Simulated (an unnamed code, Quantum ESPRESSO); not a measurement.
# Au(111) under a row of overlayers, part 3 of 9

Which overlayers raise and which lower the work function of Au(111), and does electronegativity predict it?

Quantum ESPRESSO 7.5; plane-wave DFT, PBE, GBRV ultrasoft pseudopotentials; geometry by the unnamed code with PAW datasets.

So far. Step 3 (Self-consistent run, clean face): The run needed 36 iterations to bring the estimated error under 1e-07 Ry; the largest force on any atom, held or free, is 0.49 eV/Å. Step 3 (Self-consistent run, clean face): Inside the slab this potential holds the local part of the pseudopotentials, which can be repulsive at the nuclei; only its value in the vacuum has a meaning of its own.

## Step 4: Projections on atomic orbitals, clean face

projwfc.x splits the states by atom and orbital; the spilling says how much the atomic basis misses.

clean.pdos.in

```
&projwfc
  prefix = 'clean.esm'
  outdir = './out'
  filpdos = 'clean.pdos'
  Emin = -13.276
  Emax = -1.276
  DeltaE = 0.1
  ngauss = 0
  degauss = 0.01
/
```

On the command line:

```sh
$ OMP_NUM_THREADS=1 mpirun -n 4 projwfc.x -in clean.pdos.in > clean.pdos.out
```

Numbers of over 12 decimals in the logs are rounded to 6 here.

The log of the run:

```text
[banner, memory and clock lines left out]
Program PROJWFC v.7.5 starts

          URL

     ./out/clean.esm.save/

     IMPORTANT: XC functional enforced from input :
     Exchange-correlation= PBE
                           (   1   4   3   4   0   0   0)
     Any further DFT definition will be discarded
     Please, verify this is what you really want

     Check: negative core charge=   -0.000006

     negative rho (up, down):  7.267E-05 0.000E+00

     Gaussian broadening (read from input): ngauss,degauss=   0    0.010000

     Calling projwave ....
     one sub-group per band group will be used

     linear algebra parallelized on   4 procs

  Problem Sizes
  natomwfc =           45
  nx       =           23
  nbnd     =           34
  nkstot   =           19
  npwx     =         1353
  nkb      =          125

     Atomic states used for projection
     (read from pseudopotential files):

     state #   1: atom   1 (Au ), wfc  1 (l=2 m= 1)
     state #   2: atom   1 (Au ), wfc  1 (l=2 m= 2)
     state #   3: atom   1 (Au ), wfc  1 (l=2 m= 3)
     state #   4: atom   1 (Au ), wfc  1 (l=2 m= 4)
     state #   5: atom   1 (Au ), wfc  1 (l=2 m= 5)
     state #   6: atom   1 (Au ), wfc  2 (l=0 m= 1)
     state #   7: atom   1 (Au ), wfc  3 (l=1 m= 1)
     state #   8: atom   1 (Au ), wfc  3 (l=1 m= 2)
     state #   9: atom   1 (Au ), wfc  3 (l=1 m= 3)
     state #  10: atom   2 (Au ), wfc  1 (l=2 m= 1)
     state #  11: atom   2 (Au ), wfc  1 (l=2 m= 2)
     state #  12: atom   2 (Au ), wfc  1 (l=2 m= 3)
     state #  13: atom   2 (Au ), wfc  1 (l=2 m= 4)
     state #  14: atom   2 (Au ), wfc  1 (l=2 m= 5)
     state #  15: atom   2 (Au ), wfc  2 (l=0 m= 1)
     state #  16: atom   2 (Au ), wfc  3 (l=1 m= 1)
     state #  17: atom   2 (Au ), wfc  3 (l=1 m= 2)
     state #  18: atom   2 (Au ), wfc  3 (l=1 m= 3)
     state #  19: atom   3 (Au ), wfc  1 (l=2 m= 1)
     state #  20: atom   3 (Au ), wfc  1 (l=2 m= 2)
     state #  21: atom   3 (Au ), wfc  1 (l=2 m= 3)
     state #  22: atom   3 (Au ), wfc  1 (l=2 m= 4)
     state #  23: atom   3 (Au ), wfc  1 (l=2 m= 5)
     state #  24: atom   3 (Au ), wfc  2 (l=0 m= 1)
     state #  25: atom   3 (Au ), wfc  3 (l=1 m= 1)
     state #  26: atom   3 (Au ), wfc  3 (l=1 m= 2)
     state #  27: atom   3 (Au ), wfc  3 (l=1 m= 3)
     state #  28: atom   4 (Au ), wfc  1 (l=2 m= 1)
     state #  29: atom   4 (Au ), wfc  1 (l=2 m= 2)
     state #  30: atom   4 (Au ), wfc  1 (l=2 m= 3)
     state #  31: atom   4 (Au ), wfc  1 (l=2 m= 4)
     state #  32: atom   4 (Au ), wfc  1 (l=2 m= 5)
     state #  33: atom   4 (Au ), wfc  2 (l=0 m= 1)
     state #  34: atom   4 (Au ), wfc  3 (l=1 m= 1)
     state #  35: atom   4 (Au ), wfc  3 (l=1 m= 2)
     state #  36: atom   4 (Au ), wfc  3 (l=1 m= 3)
     state #  37: atom   5 (Au ), wfc  1 (l=2 m= 1)
     state #  38: atom   5 (Au ), wfc  1 (l=2 m= 2)
     state #  39: atom   5 (Au ), wfc  1 (l=2 m= 3)
     state #  40: atom   5 (Au ), wfc  1 (l=2 m= 4)
     state #  41: atom   5 (Au ), wfc  1 (l=2 m= 5)
     state #  42: atom   5 (Au ), wfc  2 (l=0 m= 1)
     state #  43: atom   5 (Au ), wfc  3 (l=1 m= 1)
     state #  44: atom   5 (Au ), wfc  3 (l=1 m= 2)
     state #  45: atom   5 (Au ), wfc  3 (l=1 m= 3)

[... projections of each state ...]
Lowdin Charges:

     Atom #   1: total charge =  10.9775, s =  0.5142,
     Atom #   1: total charge =  10.9775, p =  0.8097, pz=  0.1713, px=  0.3192, py=  0.3192,
     Atom #   1: total charge =  10.9775, d =  9.6536, dz2=  1.9380, dxz=  1.9476, dyz=  1.9476, dx2-y2=  1.9102, dxy=  1.9102,
     Atom #   2: total charge =  10.9969, s =  0.4066,
     Atom #   2: total charge =  10.9969, p =  0.9545, pz=  0.3291, px=  0.3127, py=  0.3127,
     Atom #   2: total charge =  10.9969, d =  9.6358, dz2=  1.9031, dxz=  1.9466, dyz=  1.9466, dx2-y2=  1.9197, dxy=  1.9197,
     Atom #   3: total charge =  11.0029, s =  0.4059,
     Atom #   3: total charge =  11.0029, p =  0.9649, pz=  0.3175, px=  0.3237, py=  0.3237,
     Atom #   3: total charge =  11.0029, d =  9.6322, dz2=  1.9019, dxz=  1.9449, dyz=  1.9449, dx2-y2=  1.9202, dxy=  1.9202,
     Atom #   4: total charge =  10.9909, s =  0.4189,
     Atom #   4: total charge =  10.9909, p =  0.9320, pz=  0.3085, px=  0.3117, py=  0.3117,
     Atom #   4: total charge =  10.9909, d =  9.6400, dz2=  1.9051, dxz=  1.9530, dyz=  1.9530, dx2-y2=  1.9145, dxy=  1.9145,
     Atom #   5: total charge =  10.9859, s =  0.5271,
     Atom #   5: total charge =  10.9859, p =  0.8004, pz=  0.1614, px=  0.3195, py=  0.3195,
     Atom #   5: total charge =  10.9859, d =  9.6584, dz2=  1.9357, dxz=  1.9545, dyz=  1.9545, dx2-y2=  1.9068, dxy=  1.9068,
     Spilling Parameter:   0.0008

Note: The following floating-point exceptions are signalling: IEEE_DIVIDE_BY_ZERO IEEE_UNDERFLOW_FLAG IEEE_DENORMAL
Note: The following floating-point exceptions are signalling: IEEE_DIVIDE_BY_ZERO IEEE_UNDERFLOW_FLAG IEEE_DENORMAL
Note: The following floating-point exceptions are signalling: IEEE_DIVIDE_BY_ZERO IEEE_UNDERFLOW_FLAG IEEE_DENORMAL
Note: The following floating-point exceptions are signalling: IEEE_DIVIDE_BY_ZERO IEEE_UNDERFLOW_FLAG IEEE_DENORMAL
```

Read from the output:

| Item | Value |
| --- | --- |
| spilling of the projection | 8.00e-4 |

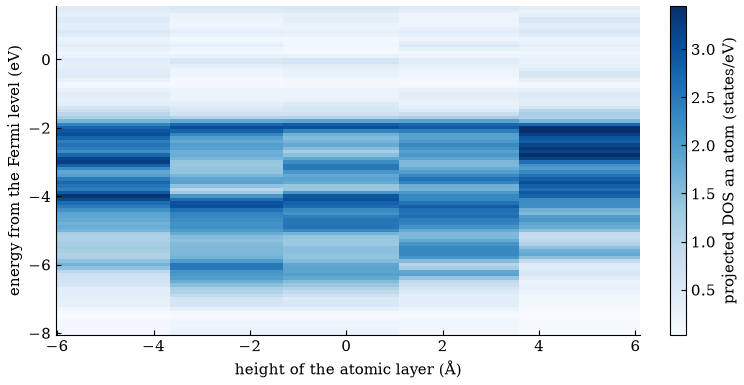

Projected DOS an atom over height of the atomic layer and energy from the Fermi level. Columns are the atomic layers from the bottom up.

The atomic orbitals miss 0.1 % of the occupied states; for empty states the projections can miss much more.

## Step 5: Relaxation with the unnamed code, Cl overlayer

Level of this step: plane-wave DFT, PBE, unnamed-code PAW (unnamed code).

System of this step: Au(111), 5 layers, one monolayer of Cl on fcc sites. The cell holds 6 atoms: 5 Au and 1 Cl. Cell: a = 2.885 Å, b = 2.885 Å, c = 28.422 Å, α = 90.0°, β = 90.0°, γ = 60.0°. It derives from Au. Vacuum lies along c.

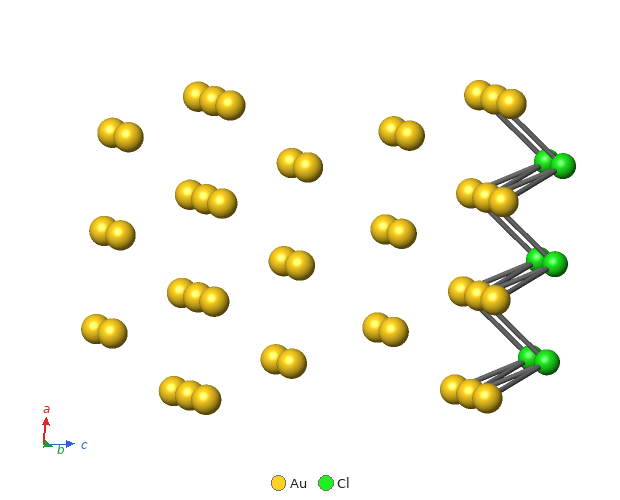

The cell of this step (gold yellow, chlorine green). Bonds to atoms that aren't drawn are left out. 3×2×1 cells are drawn. Some periodic images of atoms are drawn too.

input.yaml

```yaml
crystal:
  lattice:
    - [2.8849956672, 0.0, 0.0]
    - [1.4424978336, 2.4984795376, 0.0]
    - [0.0, 0.0, 28.4223563932]
  atoms:
    - { symbol: Au, position: [0.6666666667, 0.6666666667, 0.292023641] }
    - { symbol: Au, position: [0.0, 0.0, 0.3749016778] }
    - { symbol: Au, position: [0.3333333333, 0.3333333333, 0.4577797146] }
    - { symbol: Au, position: [0.6666666667, 0.6666666667, 0.5406577513] }
    - { symbol: Au, position: [0.0, 0.0, 0.6235357881] }
    - { symbol: Cl, position: [0.3333333333, 0.3333333333, 0.6833478591] }
kpoints:
  mp_grid: { grid: [12, 12, 1] }
hamiltonian:
  xc: pbe
scf:
  occupations: { method: fermi_dirac, width: 0.1 }
  convergence: { dr2_threshold: 1.0e-08 }
efield:
  axis: 3
  dipole_correction: true
  ramp_position: 0.97
  ramp_width: 0.04
relax:
  f_tol: 0.01
  constraints: [{ sites: [0, 1, 2] }]
output:
  write_potential: true
  write_density: true
  volumetric_format: npy
```

On the command line:

```sh
$ dft run input.yaml --threads 4 --pin off --max-ram 8192MiB --backend cpu --events-out ev --progress --plain --runs-dir out
```

The log of the run:

```text
[...]
Crystal: 6 atoms, lattice volume = 204.871 Å³
Basis set: ecut = 420 eV, 3995 PW (Γ), exchange–correlation on 40×40×384 points (8 copies of the dense FFT grid, shifted against one another)
Bands: 62, of which v1, the nominal top of the filled ones, is band 51 counted from 1 (50 counted from 0)
Symmetry: 6 space group operations
[...]
F+E_penalty+E_count = -66825.08592996 eV   max|allowed force component| = 5.681e-3 eV/Å
  atoms:
    - { symbol: Au, position: [0.666667, 0.666667, 0.292024] }
    - { symbol: Au, position: [0.0, 0.0, 0.374902] }
    - { symbol: Au, position: [0.333333, 0.333333, 0.457780] }
    - { symbol: Au, position: [0.666667, 0.666667, 0.544279] }
    - { symbol: Au, position: [0, 0, 0.629825] }
    - { symbol: Cl, position: [0.333333, 0.333333, 0.718832] }
[key lines of the parts left out:]
SCF converged after 6 iterations
Free energy (F): -66825.085930 eV
Fermi energy:    6.112597 eV
Dipole field:    D = -0.052019 V/Å  (p = -0.058895 e·Å, saw-weighted, corrected)
Work function:   Φ+ = 6.6706 eV   Φ− = 5.1921 eV
```

The job ended after 29 s (4 threads; peak memory 0.78 GiB).

Relaxation path:

```csv
step,energy less that of the first step (eV),largest force component (eV/Å)
1,0.0000,4.4785
2,-0.7080,1.7789
3,-0.9353,0.7845
4,-1.0371,0.3509
5,-1.0866,0.1691
6,-1.1027,0.0294
7,-1.1032,0.0057
```

Forces are held to the 6 operations that the run works with; a distortion that breaks them can't arise in this run.

The atoms that moved most (Å):

```csv
atom,dx,dy,dz,length
Cl6,0.000,0.000,1.009,1.009
Au5,0.000,0.000,0.179,0.179
Au4,0.000,0.000,0.103,0.103
```

The relaxation lowers the energy by 184 meV an atom. Held were the atoms numbered 1, 2 and 3; the forces quoted are those on the free ones.

This step gave:

- free energy: -66825.0859 eV
- energy at zero smearing: -66825.0399 eV
- smearing term TS: 0.09203 eV
- Fermi energy: 6.113 eV
- work function of the upper face: 6.671 eV
- work function of the lower face: 5.192 eV
- dipole along the normal: -0.05889 e·Å

(Continued in part 4 of 9.)

[Logs are printed without paths, hosts, clocks, repeated set-up lines and the standing remarks that a program may print on its own settings, such as how far it seeks lower states.]

[Hosts, paths, dates, database ids (printed as entryN), source tags and the programs' standing remarks are cut or masked in the printed files.]

[Maps of the electrostatic potential energy from the unnamed code leave out the sawtooth potential of an applied field or a dipole correction, so their vacuum need not be flat; planar profiles and work functions include it.]
